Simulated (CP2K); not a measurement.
# CH3ClFSi (SMILES [CH2][SiH](F)Cl) at IPEA1-xTB

What is the energy difference between two shapes of CH3ClFSi at IPEA1-xTB? The job is set up through an ASE script.

The calculation is run with CP2K 2026.2.

1 further run of the same task is left out (set aside as unsound or not needed).

**1. Starting point**

CH3ClFSi has 7 atoms, charge 0, and is taken as a doublet. As SMILES, `[CH2][SiH](F)Cl`. The shape is that of a GFN2-xTB optimisation. This is one conformer, not always the lowest.

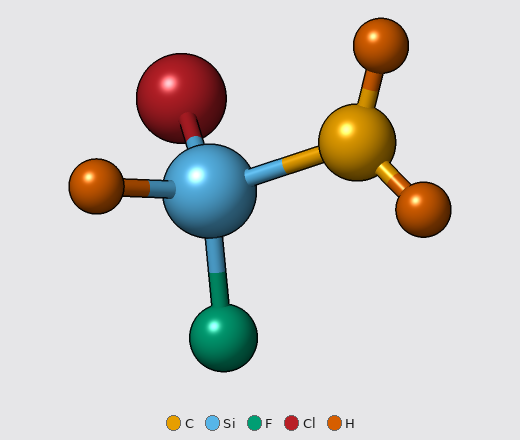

Viewed from a chosen angle; carbon amber, silicon blue, fluorine teal, chlorine red, hydrogen orange.

**2. Energy and gradient at IPEA1-xTB**

Contents of job.py:

```python
import numpy as np
from ase import Atoms
from ase.calculators.cp2k import CP2K

atoms = Atoms(['C', 'Si', 'F', 'Cl', 'H', 'H', 'H'],
              positions=[(-0.929400, 0.539700, 0.424340),
                         (0.608920, -0.275760, -0.176150),
                         (1.043480, 0.480690, -1.529920),
                         (0.279510, -2.203730, -0.650020),
                         (-1.242220, 1.502600, 0.060800),
                         (-1.544400, 0.122830, 1.200060),
                         (1.784120, -0.166330, 0.670890)])
atoms.set_cell([11.3, 11.7, 10.7])
atoms.center()
inp = """
&FORCE_EVAL
   METHOD QS
   &DFT
      MULTIPLICITY 2
      SPIN_POLARIZED T
      &QS
         METHOD XTB
         EPS_DEFAULT 1.0E-10
         &XTB
            GFN_TYPE TBLITE
            &TBLITE
               METHOD IPEA1
            &END TBLITE
            CHECK_ATOMIC_CHARGES F
         &END XTB
      &END QS
      # no periodic images
      &POISSON
         PERIODIC NONE
         POISSON_SOLVER ANALYTIC
      &END POISSON
      &SCF
         SCF_GUESS ATOMIC
         EPS_SCF 1.0E-06
         MAX_SCF 150
         ADDED_MOS 8
         &DIAGONALIZATION
            ALGORITHM STANDARD
         &END DIAGONALIZATION
         &MIXING
            METHOD DIRECT_P_MIXING
            ALPHA 0.4
         &END MIXING
      &END SCF
      &PRINT
         &MOMENTS
            PERIODIC F
            REFERENCE COM
            MAX_MOMENT 1
         &END MOMENTS
         &MO ON
            ENERGIES T
            OCCUPATION_NUMBERS T
            NDIGITS 6
            &EACH
               QS_SCF 0
            &END EACH
            ADD_LAST NUMERIC
         &END MO
         &HIRSHFELD OFF
         &END HIRSHFELD
      &END PRINT
   &END DFT
   &SUBSYS
   &END SUBSYS
&END FORCE_EVAL
"""
calculator = CP2K(command="cp2k.psmp -s", label="run", inp=inp, basis_set=None, basis_set_file=None, potential_file=None, pseudo_potential=None, xc=None, cutoff=None, max_scf=None, charge=None, uks=False,
            force_eval_method=None, print_level="LOW", poisson_solver=None, stress_tensor=False)
atoms.calc = calculator
print("E / eV:", round(atoms.get_potential_energy(), 6))
forces = atoms.get_forces()
print(np.array2string(forces, precision=5, suppress_small=True))
print("largest force / (eV/A): %.4f" % np.linalg.norm(forces, axis=1).max())
```

Command:

```sh
$ OMP_NUM_THREADS=1 python job.py
```

The log of the run:

```text
E / eV: -431.598452
[[ 1.02255 -0.50889 -0.33466]
 [ 0.48764 -0.40448 -0.52923]
 [-0.19856 -0.29569  0.54471]
 [ 0.22271  0.94664  0.32812]
 [-0.35869  0.29082  0.10602]
 [-0.48229  0.12693  0.26162]
 [-0.69335 -0.15533 -0.37657]]
largest force / (eV/A): 1.1902
```

run.out:

```text
CP2K| version string:                                       CP2K version 2026.2
 CP2K| Input file name                                                   run.inp

[... 16 lines left out ...]
 *** WARNING in qs_kind_types.F:2330 :: Information provided in the input ***
[... 11 lines left out ...]
 *** WARNING in qs_kind_types.F:2330 :: Information provided in the input ***
[... 87 lines left out ...]
  Repulsive potential energy:                                   0.11250878106768
[... 4 lines left out ...]
  Electronic entropic energy:                                  -0.00000000079121
[... 5 lines left out ...]
 TB_DIPOLE| Dipole type                                             non-periodic
[... 3 lines left out ...]
 TB_DIPOLE| Derivative [a.u.]       0.00000000       0.00000000       0.00000000
[... 50 lines left out ...]
 -------------------------------------------------------------------------------
```

It took 1.2 s on 1 thread of Arm Neoverse N1, shared host; peak memory 0.14 GiB.

**3. The distorted shape, same level**

Contents of calc.py:

```python
import numpy as np
from ase import Atoms
from ase.calculators.cp2k import CP2K

atoms = Atoms(['C', 'Si', 'F', 'Cl', 'H', 'H', 'H'],
              positions=[(-0.890663, 0.559795, 0.428482),
                         (0.626563, -0.303067, -0.156737),
                         (1.009815, 0.489863, -1.541124),
                         (0.264444, -2.178289, -0.653920),
                         (-1.231056, 1.508279, 0.042410),
                         (-1.568016, 0.105843, 1.173594),
                         (1.781923, -0.175156, 0.674352)])
atoms.set_cell([11.3, 11.7, 10.7])
atoms.center()
template = """
&FORCE_EVAL
  METHOD Quickstep
  &DFT
    MULTIPLICITY 2
    UNRESTRICTED_KOHN_SHAM T
    &QS
      METHOD XTB
      EPS_DEFAULT 1.0E-10
      &XTB
        GFN_TYPE TBLITE
        &TBLITE
          METHOD IPEA1
        &END TBLITE
        CHECK_ATOMIC_CHARGES F
      &END XTB
    &END QS
    &POISSON
      PERIODIC NONE
      POISSON_SOLVER ANALYTIC
    &END POISSON
    &SCF
      SCF_GUESS ATOMIC
      EPS_SCF 1.0E-06
      MAX_SCF 150
      ADDED_MOS 8
      &DIAGONALIZATION
        ALGORITHM STANDARD
      &END DIAGONALIZATION
      &MIXING
        METHOD DIRECT_P_MIXING
        ALPHA 0.4
      &END MIXING
    &END SCF
    &PRINT
      &MOMENTS
        PERIODIC F
        REFERENCE COM
        MAX_MOMENT 1
      &END MOMENTS
      &MO ON
        ENERGIES T
        OCCUPATION_NUMBERS T
        NDIGITS 6
        &EACH
          QS_SCF 0
        &END EACH
        ADD_LAST NUMERIC
      &END MO
      &HIRSHFELD OFF
      &END HIRSHFELD
    &END PRINT
  &END DFT
  &SUBSYS
  &END SUBSYS
&END FORCE_EVAL
"""
calculator = CP2K(command="cp2k.psmp -s", label="run", inp=template, basis_set=None, basis_set_file=None, potential_file=None, pseudo_potential=None, xc=None, cutoff=None, max_scf=None, charge=None, uks=False,
            force_eval_method=None, print_level="LOW", poisson_solver=None, stress_tensor=False)
atoms.calc = calculator
e = atoms.get_potential_energy()
f = atoms.get_forces()
print(f"energy = {e:.6f} eV")
print("forces (eV/angstrom):")
for s, v in zip(atoms.get_chemical_symbols(), f):
    print(f"{s:2s} {v[0]:10.5f} {v[1]:10.5f} {v[2]:10.5f}")
```

Command:

```sh
$ OMP_NUM_THREADS=1 python calc.py
```

The log of the run:

```text
energy = -431.586702 eV
forces (eV/angstrom):
C    -0.06592   -0.99794    0.46079
Si    0.18159    0.77554   -1.10792
F    -0.11446   -0.56681    0.96855
Cl    0.12496    0.11930    0.17634
H    -0.20431    0.14890    0.18637
H     0.30892    0.66694   -0.52676
H    -0.23079   -0.14595   -0.15737
```

run.out:

```text
CP2K| version string:                                       CP2K version 2026.2
 CP2K| Input file name                                                   run.inp

[... 16 lines left out ...]
 *** WARNING in qs_kind_types.F:2330 :: Information provided in the input ***
[... 11 lines left out ...]
 *** WARNING in qs_kind_types.F:2330 :: Information provided in the input ***
[... 86 lines left out ...]
  Repulsive potential energy:                                   0.11080784190138
[... 4 lines left out ...]
  Electronic entropic energy:                                  -0.00000000061609
[... 5 lines left out ...]
 TB_DIPOLE| Dipole type                                             non-periodic
[... 3 lines left out ...]
 TB_DIPOLE| Derivative [a.u.]       0.00000000       0.00000000       0.00000000
[... 50 lines left out ...]
 -------------------------------------------------------------------------------
```

Run time: 1.2 s. Hardware: 1 thread of Arm Neoverse N1, shared host; peak memory 0.14 GiB.

**4. What came out**

Level: IPEA1-xTB.

| quantity | value |
| --- | --- |
| first shape: total energy | -15.86095 Eh |
| first shape: dipole moment (from atomic charges alone) | 1.88 D |
| first shape: HOMO energy (highest over α and β) | -10.65 eV |
| first shape: LUMO energy (lowest over α and β) | -9.73 eV |
| distorted shape: total energy | -15.86052 Eh |
| distorted shape: dipole moment (from atomic charges alone) | 1.81 D |
| distorted shape: HOMO energy (highest over α and β) | -10.57 eV |
| distorted shape: LUMO energy (lowest over α and β) | -9.64 eV |
| energy change with the atoms displaced | 0.012 eV |

With the atoms displaced the energy rises by 0.01 eV (0.3 kcal/mol). The first shape isn't relaxed at this level, so the change isn't measured from a minimum. The dipole (first shape) comes from point charges on the atoms alone, without atomic dipoles, so it is partial. The dipole (distorted shape) comes from point charges on the atoms alone, without atomic dipoles, so it is partial.
